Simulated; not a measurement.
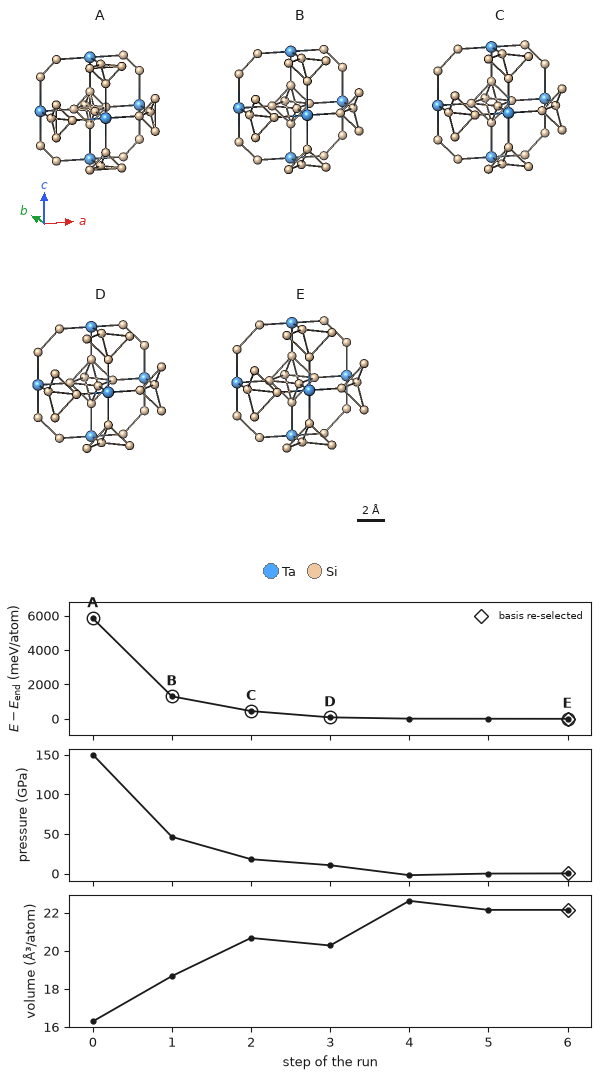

Frames of a relaxation of crystalline TaSi$_{6}$ (a generated structure, set up in Fm-3m) (coarse preliminary run), marked on the history of the run. Style: ball-and-stick. Shown: the atoms within 5.0 Å of the atom that moves most (axes of the conventional cell (4 times the calculation's cell)), slightly off an axis. Lengths and directions refer to the drawn axes.

Level of theory: DFT PBE, scalar-relativistic, plane waves, PAW. (plane-wave cutoff 420 eV; k-point mesh 4 × 4 × 4; occupations gaussian; smearing width 0.1 eV; no spin polarisation; cell and atoms relaxed; force threshold 0.04 eV/Å; at most 70 steps)

### Describe the path.

Over 5 accepted moves (6 points after the start) the energy falls by 5852 meV per atom. The largest force component goes from 43 to 0.014 eV/Å. The pressure goes from 150.39 to 0.26 GPa. The SCF was repeated once at an unchanged geometry on a basis and grid sized afresh for the cell, which shifted the energy by 4.9 meV per atom at most. The largest moves relative to the cell, 0.37 Å, are those of Si atoms. Ta stays in place. Cell: a = b = c 7.699 → 8.528 Å (+10.8 %). Volume +35.9 %. Some distances before and after: Si–Si 2.489 → 3.502 Å, Si–Si 1.760 → 2.476 Å, Si–Ta 2.605 → 2.513 Å. The space group stays Fm-3m (No. 225). Cost: 13 s on 1 thread of Arm Neoverse V2, with other jobs on the host, peak memory 0.41 GiB. Energy changes below include the shifts from bases selected anew. From step 0 to 1: Si atoms move most (0.15 Å), volume +14.6 %, energy −4544 meV per atom. From step 1 to 2: Si atoms move most (0.06 Å), volume +10.7 %, energy −856 meV per atom. From step 2 to 3: Si atoms move most (0.12 Å), volume −1.9 %, energy −366 meV per atom. From step 3 to 6: Si atoms move most (0.04 Å), volume +9.2 %, energy −85.7 meV per atom.

```json
{"step": "0", "E − E(0), meV/atom": "0.00", "largest force component, eV/Å": "42.8315", "pressure, GPa": "150.39", "volume, Å³/atom": "16.297", "note": ""}
{"step": "1", "E − E(0), meV/atom": "-4544.24", "largest force component, eV/Å": "13.2978", "pressure, GPa": "46.45", "volume, Å³/atom": "18.678", "note": ""}
{"step": "2", "E − E(0), meV/atom": "-5400.43", "largest force component, eV/Å": "6.5955", "pressure, GPa": "18.21", "volume, Å³/atom": "20.680", "note": ""}
{"step": "3", "E − E(0), meV/atom": "-5766.55", "largest force component, eV/Å": "1.6902", "pressure, GPa": "10.62", "volume, Å³/atom": "20.284", "note": ""}
{"step": "4", "E − E(0), meV/atom": "-5842.35", "largest force component, eV/Å": "0.3756", "pressure, GPa": "-1.94", "volume, Å³/atom": "22.629", "note": ""}
{"step": "5", "E − E(0), meV/atom": "-5847.39", "largest force component, eV/Å": "0.0210", "pressure, GPa": "0.06", "volume, Å³/atom": "22.153", "note": ""}
{"step": "6", "E − E(0), meV/atom": "-5852.28", "largest force component, eV/Å": "0.0135", "pressure, GPa": "0.26", "volume, Å³/atom": "22.153", "note": "same geometry, new basis"}
```
